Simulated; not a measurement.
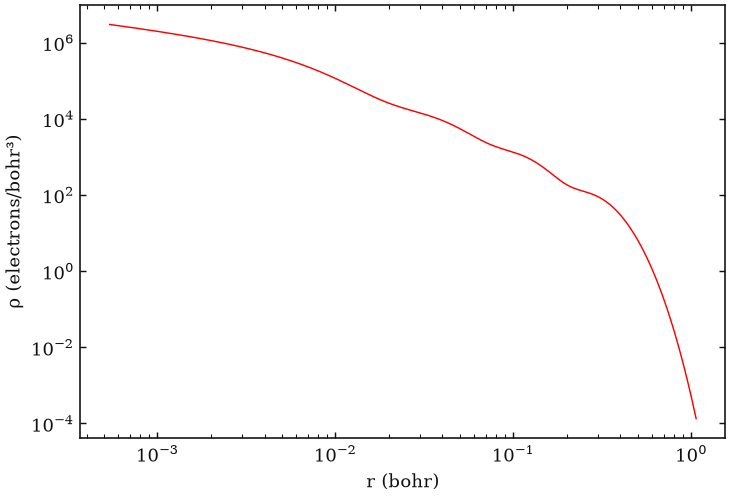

Np⁴¹⁺ (Z = 93, 52 electrons) in the configuration [Kr] 4d10 4f6 (4f5/2: 6). Computed with the in-house radial solver: Dirac Kohn-Sham, PBE, spin-unpolarised, spherical densities, point nucleus.

```
Z 93
configuration [Kr] 4d10 4f6
relativity Dirac
functional pbe,pbe
spin unpolarised
j_filling energy
nucleus point
c 137.035999084
```

The plot shows the electron density ρ(r) on a logarithmic scale.

> Describe it and give its main numbers.

The density falls from 3.0×10⁶ electrons/bohr³ at the inner end (r = 0.00054 bohr) to 0.001 at r = 0.967 bohr, a common measure of the size of an atom or ion. The steps in the slope mark the shells; the radial density has its minima at 0.018, 0.074 and 0.22 bohr.

Run time: the run behind this took 0.13 s on one thread (processor not recorded).
